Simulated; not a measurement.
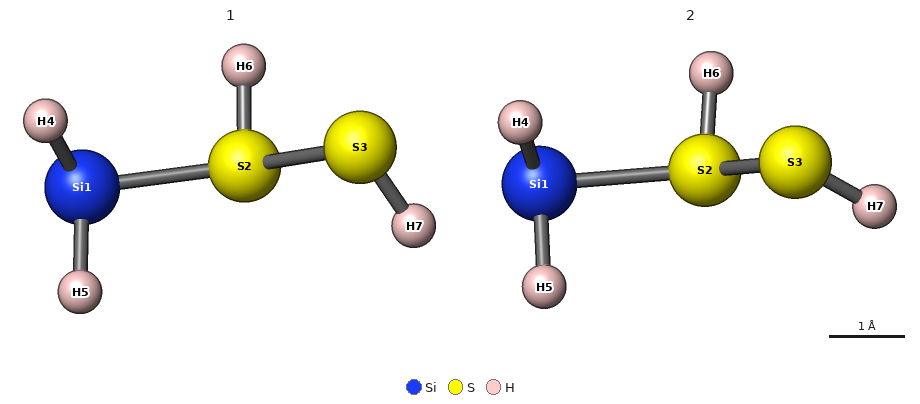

Two geometries of SiH4S2, drawn at one scale. One is the start of a relaxation, the other its converged end. The picture is a ball-and-stick view, seen at a tilt.

Computed with RKS PBE0-D4/def2-TZVP. Settings: force threshold 0.005 eV/Å; at most 200 steps.

Which geometry has the lower energy?

Answer. Structure 2 is the relaxed one. S3 moves most after the best rigid fit: 0.39 Å. By element the largest moves are S 0.39 Å, H 0.26 Å, Si 0.06 Å. Near-neighbour distances that change, for instance: S2–S3 2.355 → 2.135 Å, Si1–S2 2.196 → 2.224 Å, S2–H6 1.361 → 1.343 Å, Si1–H4 1.521 → 1.511 Å. Among the angles between lasting bonds that change: S2–Si1–H4 106.2° → 98.6°, S2–Si1–H5 99.1° → 92.5°, Si1–S2–S3 129.0° → 123.1°. Among other motions, groups turn about S2–S3 by about 25°. Over 8 accepted moves (10 points after the start) the energy falls by 0.143 eV. Largest force component: 1.1 eV/Å at the start, 0.0031 eV/Å at the end. The line search rejected the trial steps at points 3, 6 of the run, counted from 0. Cost: 59 s on 2 threads of Intel Xeon @ 2.50GHz, with other jobs on the host.
